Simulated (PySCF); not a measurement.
**C4H8S (SMILES C1CCSC1) at 6 levels**

Wanted: a comparison of 6 runs (BLYP/6-31G*, PBE/6-31G*, SVWN5/6-31G*, TPSS/6-31G*, revPBE/6-31G*, CCSD(T)/6-31G*) of C4H8S. Input form: a Python script.

Program for the calculation: PySCF 2.14.0.

1 further run of the same task is left out (set aside as unsound or not needed).

**1. The molecule**

The species is C4H8S (13 atoms), meant as a singlet with charge 0. As SMILES, `C1CCSC1`. The C3–H10 distance was set to 2.399 Å, away from the relaxed value. At this shape a bond of the SMILES string is far longer than usual.

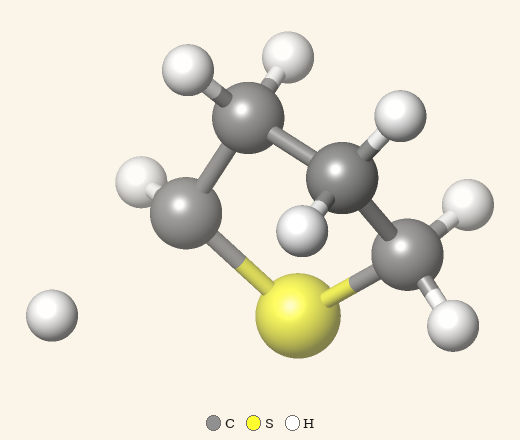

Viewed from a chosen angle; carbon grey, sulfur yellow, hydrogen white.

**2. A single-point energy at BLYP/6-31G(d) (spherical functions) (run 1)**

The input, input.py:

```python
from pyscf import gto, dft

mol = gto.Mole()
mol.atom = '''
C       -1.549848       0.274621       0.359793
C       -1.068228      -1.130269       0.704213
C       -0.108548      -1.525889      -0.405457
S       -0.826128      -0.871159      -1.958637
C       -2.017058       0.212671      -1.084437
H       -2.357828       0.600271       1.015813
H       -0.720438       0.978741       0.451463
H       -1.918708      -1.815129       0.721013
H       -0.573848      -1.164749       1.675693
H        2.047340      -0.514650      -0.116000
H        0.008582      -2.602369      -0.510127
H       -2.022858       1.182031      -1.578047
H       -3.003808      -0.243209      -1.169927
'''
mol.basis = '6-31g*'
mol.max_memory = 1860
mol.spin = 0
mol.verbose = 3
mol.charge = 0
mol.build()

mf = dft.RKS(mol)
mf.xc = 'blyp'
mf.grids.level = 5
mf.conv_tol = 1e-10
mf.kernel()
if not mf.converged:
    mf = mf.newton().run(mf.mo_coeff, mf.mo_occ)

etot = mf.e_tot
print('Final energy', etot)
```

Launch:

```console
$ OMP_NUM_THREADS=1 python input.py
```

What it wrote:

```text
converged SCF energy = -555.157638973737
Final energy -555.1576389737368
```

It took 49 s on 1 thread of Intel Xeon at 2.70GHz, shared host; peak memory 0.46 GiB.

**3. A single-point energy at PBE/6-31G(d) (spherical functions) (run 2)**

The input, run.py:

```python
from pyscf import gto, dft

mol = gto.Mole()
mol.atom = '''
C       -1.549848       0.274621       0.359793
C       -1.068228      -1.130269       0.704213
C       -0.108548      -1.525889      -0.405457
S       -0.826128      -0.871159      -1.958637
C       -2.017058       0.212671      -1.084437
H       -2.357828       0.600271       1.015813
H       -0.720438       0.978741       0.451463
H       -1.918708      -1.815129       0.721013
H       -0.573848      -1.164749       1.675693
H        2.047340      -0.514650      -0.116000
H        0.008582      -2.602369      -0.510127
H       -2.022858       1.182031      -1.578047
H       -3.003808      -0.243209      -1.169927
'''
mol.max_memory = 1860
mol.basis = '6-31g*'
mol.verbose = 3
mol.build()

ks = dft.RKS(mol, xc='pbe')
ks.conv_tol = 1e-10
ks.grids.level = 5
ks.kernel()
if not ks.converged:
    ks = ks.newton().run(ks.mo_coeff, ks.mo_occ)

e_final = ks.e_tot
print('Final energy', e_final)
```

Launch:

```console
$ OMP_NUM_THREADS=1 python run.py
```

What it wrote:

```text
converged SCF energy = -554.8691261447
Final energy -554.8691261447004
```

It took 51 s on 1 thread of Intel Xeon at 2.70GHz, shared host; peak memory 0.46 GiB.

Runs 3 to 4 aren't shown in full; the table further down has their settings and results.

**4. The energy at revPBE/6-31G(d) (spherical functions) (run 5)**

The input, input.py:

```python
from pyscf import gto, dft

mol = gto.Mole()
mol.atom = '''
C     -2.928788     0.518958     0.679910
C     -2.018658    -2.135899     1.330770
C     -0.205126    -2.883512    -0.766203
S     -1.561156    -1.646252    -3.701288
C     -3.811687     0.401890    -2.049289
H     -4.455649     1.134348     1.919608
H     -1.361431     1.849552     0.853141
H     -3.625833    -3.430097     1.362517
H     -1.084416    -2.201057     3.166601
H      3.868912    -0.972548    -0.219208
H      0.016218    -4.917765    -0.964000
H     -3.822648     2.233715    -2.982077
H     -5.676374    -0.459598    -2.210842
'''
mol.verbose = 4
mol.basis = '6-31g*'
mol.charge = 0
mol.unit = 'bohr'
mol.spin = 0
mol.max_memory = 1860
mol.build()

mf = dft.RKS(mol, xc='revpbe')
mf.grids.level = 5
mf.conv_tol = 1e-10
mf.kernel()
if not mf.converged:
    mf = mf.newton().run(mf.mo_coeff, mf.mo_occ)

e_final = mf.e_tot
print('E(%s) = %.9f' % ('REVPBE', e_final))
```

Launch:

```console
$ OMP_NUM_THREADS=1 python input.py
```

What it wrote:

```text
PySCF version 2.14.0

[... 91 lines left out ...]
converged SCF energy = -555.143487726674
E(REVPBE) = -555.143487727
```

Wall time 50 s (1 thread of Intel Xeon at 2.70GHz, shared host); peak memory 0.46 GiB.

**5. A single-point energy at CCSD(T)/6-31G(d) (spherical functions) (run 6)**

The input, calc.py:

```python
from pyscf import gto, cc

mol = gto.Mole()
mol.atom = [
    ('C', (-1.549848, 0.274621, 0.359793)),
    ('C', (-1.068228, -1.130269, 0.704213)),
    ('C', (-0.108548, -1.525889, -0.405457)),
    ('S', (-0.826128, -0.871159, -1.958637)),
    ('C', (-2.017058, 0.212671, -1.084437)),
    ('H', (-2.357828, 0.600271, 1.015813)),
    ('H', (-0.720438, 0.978741, 0.451463)),
    ('H', (-1.918708, -1.815129, 0.721013)),
    ('H', (-0.573848, -1.164749, 1.675693)),
    ('H', (2.047340, -0.514650, -0.116000)),
    ('H', (0.008582, -2.602369, -0.510127)),
    ('H', (-2.022858, 1.182031, -1.578047)),
    ('H', (-3.003808, -0.243209, -1.169927)),
]
mol.verbose = 3
mol.basis = '6-31g*'
mol.max_memory = 1860
mol.charge = 0
mol.build()

mf = mol.RHF()
mf.conv_tol = 1e-10
mf.kernel()
if not mf.converged:
    mf = mf.newton().run(mf.mo_coeff, mf.mo_occ)

mycc = cc.CCSD(mf, frozen=9)
mycc.kernel()
e_t = mycc.ccsd_t()
energy = mycc.e_tot + e_t
print('E = %.10f Eh' % energy)
```

Launch:

```console
$ OMP_NUM_THREADS=1 python calc.py
```

What it wrote:

```text
converged SCF energy = -553.441973547342
E(CCSD) = -554.185408931215  E_corr = -0.7434353838729124
CCSD(T) correction = -0.0355327607949084
E = -554.2209416920 Eh
```

It took 55 s on 1 thread of Intel Xeon at 2.70GHz, shared host; peak memory 0.51 GiB.

**6. All runs side by side**

```
run                                 level  integration grid  frozen core orbitals  energy (Eh)  dipole moment (D) of the reference  HOMO energy (eV)  LUMO energy (eV)  wall time
  1     BLYP/6-31G* (spherical functions)                 5                     –  -555.157639                                3.45             -4.59             -2.80       49 s
  2      PBE/6-31G* (spherical functions)                 5                     –  -554.869126                                3.38             -4.74             -2.92       51 s
  3    SVWN5/6-31G* (spherical functions)                 5                     –  -552.402495                                3.24             -4.76             -2.94       24 s
  4     TPSS/6-31G* (spherical functions)                 5                     –  -555.315494                                3.58             -4.90             -2.95       75 s
  5   revPBE/6-31G* (spherical functions)                 5                     –  -555.143488                                3.44             -4.72             -2.90       50 s
  6  CCSD(T)/6-31G* (spherical functions)                 –                     9  -554.220942                                3.90             -7.70              1.02       55 s
```

**7. Results**

```
                                          quantity          value
                               run 6: total energy  -554.22094 Eh
       run 6: dipole moment (Hartree–Fock density)         3.90 D
        run 6: HOMO energy (Hartree–Fock orbitals)       -7.70 eV
        run 6: LUMO energy (Hartree–Fock orbitals)        1.02 eV
      run 6: HOMO–LUMO gap (Hartree–Fock orbitals)        8.72 eV
run 6: correlation energy (9 core orbitals frozen)     -779.0 mEh
                             run 6: (T) correction     -35.53 mEh
                              run 6: T1 diagnostic          0.026
```

Over runs 1, 2, 3, 4, 5 the dipole moment (its size) runs from 3.24 D (SVWN5/6-31G*) to 3.58 D (TPSS/6-31G*). Over runs 1, 2, 3, 4, 5 the HOMO–LUMO gap runs from 1.79 eV (BLYP/6-31G*) to 1.94 eV (TPSS/6-31G*). Totals of different functionals can't be ranked against each other. In runs 1, 2, 3, 4, 5, 6 a closed-shell determinant meets a far-stretched bond, which it describes badly. All runs together took 5.1 min, the longest 75 s.
